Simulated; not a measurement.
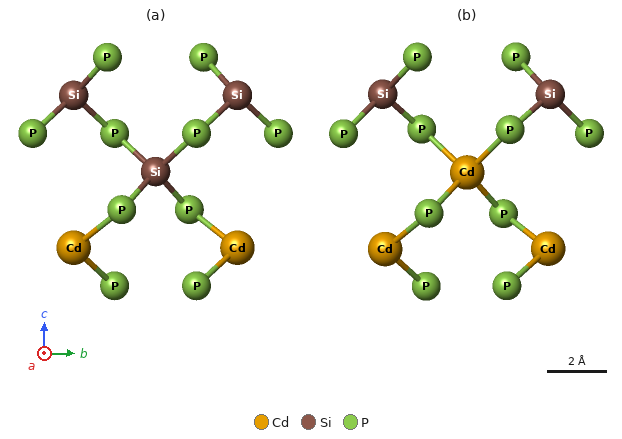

Left: perfect CdSiP$_{2}$. Right: the same region with one point defect, after relaxing the atoms in a supercell of 64 sites. Style: ball-and-stick. Shown: the atoms within 4.6 Å of one point, in a slice 5.0 Å thick across the line of sight, along the a axis.

Level of theory: DFT, PBEsol, PAW, plane waves. Settings: plane-wave cutoff 420 eV; k-point mesh 1 × 1 × 1; mesh shifted by (0.25, 0.25, 0.25); collinear spin. Fermi-Dirac smearing of 0.01 eV. A uniform background neutralises the charged cell. The axes drawn are those of the host's conventional cell.

Q: What kind of defect was made?

A: A silicon atom is replaced by cadmium.

The charge state of the cell is −1.

Q: How does the lattice respond?

A: In the host the Si atom has 4 P at 2.25 Å; the Cd atom ends with 4 P at 2.44 to 2.51 Å. Of the host's atoms, a phosphorus atom moves furthest from its site, by 0.24 Å. The cell's net moment is 1.00 μB.

Limits of the set-up: the cell is charged, on a uniform background, and energies carry no finite-size correction.

Time and hardware: the PBEsol relaxation behind this (64 atoms in its input) took 10 s (wall time) on one NVIDIA GB300 GPU, with 8 threads of Arm Neoverse V2. The machine was shared, so the time is rough. The program was a development build.
